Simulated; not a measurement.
## Run report: GeClF, single-point calculation

GeClF, computed with PBE0/def2-SVP, RKS, dispersion D4.

The geometry was optimised with r2SCAN/def2-SVP.

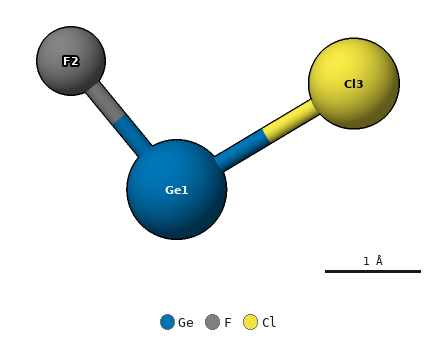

*The structure (ball-and-stick view, seen on its broad side; atoms are numbered from 1 in the order of the input). Sticks mark near contacts.*

Key numbers:

- outcome: converged
- total energy: −2636.132733 hartree
- SCF energy: −2636.130757 hartree
- dispersion energy: −0.001976 hartree
- basis functions: 64
- SCF solution under orbital rotations: stable
- hardware: 1 thread of Arm Neoverse V1, 24 GiB of memory available, shared host
- wall time: 1.6 s
- peak memory: 0.11 GiB

Input file:
```yaml
crystal:
  periodic: [false, false, false]
  atoms:
    - symbol: Ge
      position_ang: [0.004851, 0.049206, -0.865507]
    - symbol: F
      position_ang: [-1.720471, -0.254646, -0.900179]
    - symbol: Cl
      position_ang: [-0.052180, 2.219740, -0.540114]
basis:
  gaussian: {orbitals: def2-SVP}
total_charge: 0
hamiltonian: {xc: pbe0, dispersion: d4}
```

Launch command:
```bash
dft run run.yaml --threads 1 --pin off --max-ram 3480MiB --events-out events.jsonl --progress --plain --runs-dir runs
```

Output:
```
Functional definition: PBE0
  name "PBE0"
  parameter a = 0.25
  parameter kappa = 0.804
  parameter beta = 0.06672455060314922
  exchange = (1 - a)*pbe_x(kappa = kappa, mu = beta*pi^2/3) + a*exact_x
  correlation = pbe_c(beta = beta)
600 factors; integrals over basis functions are off by at most 6.5e-4 eV
mean field evaluation 1: about -71730.4448 eV, gradient 3.6e1 eV
mean field evaluation 2: about -71721.6822 eV, gradient 8.1e1 eV
mean field evaluation 4: about -71732.7229 eV, gradient 3.4e0 eV
mean field evaluation 8: about -71732.7722 eV, gradient 1.6e-1 eV
mean field evaluation 16: about -71732.7722 eV, gradient 6.1e-5 eV
mean field -71732.77221562 eV, -2636.1307567047 hartree, gradient 6.1e-5 eV, S^2 0.000000; 0 other end points of the search recorded, 0 dependent functions left out
reference -71732.77223358 eV, -2636.1307573647 hartree; 29, 29 occupied and 35, 35 virtual orbitals, 600 factors
Total energy: -71732.82599999 eV, -2636.1327332439 hartree
```
